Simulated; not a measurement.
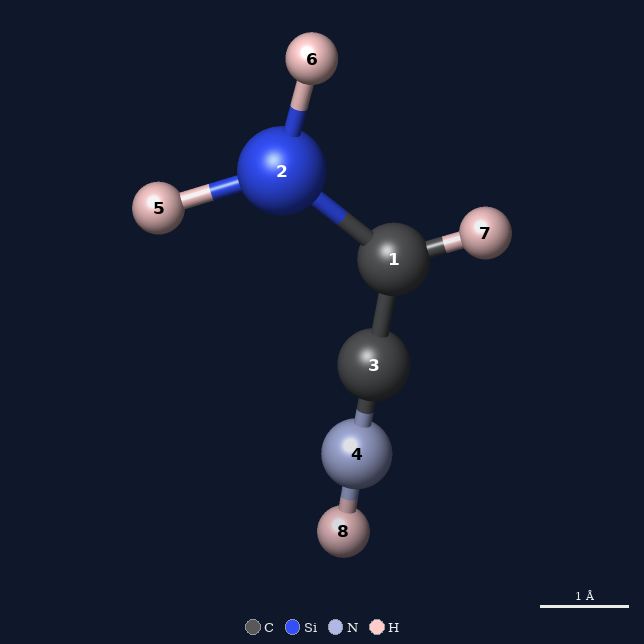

The atoms are numbered. The species has charge +1 and is a spin singlet. The computed structure is the end point of a PBE0-D4/def2-TZVP optimisation. No frequency run is at hand to confirm it as a minimum.

> Describe the coordination of atom 2.

Si2 has 3 neighbours (C1 at 1.73, H5 at 1.47, H6 at 1.47 Å); the arrangement is trigonal planar.

> Describe the coordination of atom 1.

C1 has 3 neighbours (Si2 at 1.73, C3 at 1.36, H7 at 1.09 Å); the arrangement is trigonal planar.

> What is the geometry at N4?

N4 has 2 neighbours (C3 at 1.15, H8 at 1.00 Å); the arrangement is linear.

> How are the neighbours of atom 3 arranged?

C3 has 2 neighbours (C1 at 1.36, N4 at 1.15 Å); the arrangement is linear.

Run time: the PBE0-D4/def2-TZVP run behind this (8 atoms in its input) took 47 s on 2 threads of Intel Xeon Platinum 8259CL. The host was shared, so the time is rough. The program was a development build.
